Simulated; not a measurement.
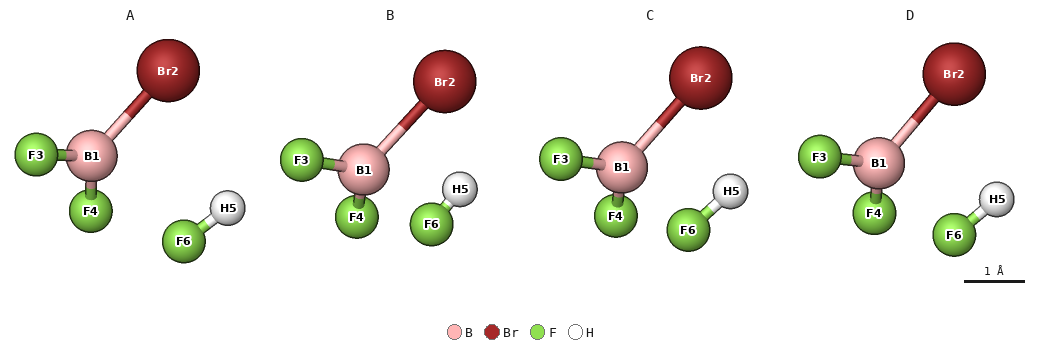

4 geometries from one relaxation of BHBrF3 (started from a transition state, displaced along its imaginary mode), in shuffled order. The picture is a ball-and-stick view, seen at a tilt.

Level of theory: RKS PBE0-D4/def2-TZVP. (force threshold 0.005 eV/Å; at most 200 steps)

> Order the frames from highest to lowest energy.

B, C, D, A. They are steps 0, 2, 4, 14, at +1.851 eV, +0.179 eV, +0.070 eV relative to the last. The largest move after the best rigid fit is that of H5, 0.68 Å. By element the largest moves are H 0.68 Å, F 0.43 Å, Br 0.40 Å, B 0.37 Å. Among the contacts that change: Br2–H5 2.099 → 3.007 Å, B1–F6 1.788 → 2.579 Å, Br2–F6 2.645 → 3.279 Å, H5–F6 0.756 → 0.923 Å. Bond angles that change, for instance: Br2–B1–F3 117.6° → 119.7°. After 12 accepted moves (14 points after the start) the energy has fallen by 1.851 eV. Largest force component: 19 eV/Å at the start, 0.00044 eV/Å at the end. The line search rejected the trial steps at points 10, 11 of the run, counted from 0.

Cost: a run of the PBE0-D4/def2-TZVP calculation behind this (6 atoms in its input) needed 32 s of wall time on 4 threads of Arm Neoverse V2. Launch command: `dft run in.yaml --threads 4 --pin off --events-out ev --progress --plain --max-ram 9574MiB`. The host was shared with other jobs. The program was a development build.
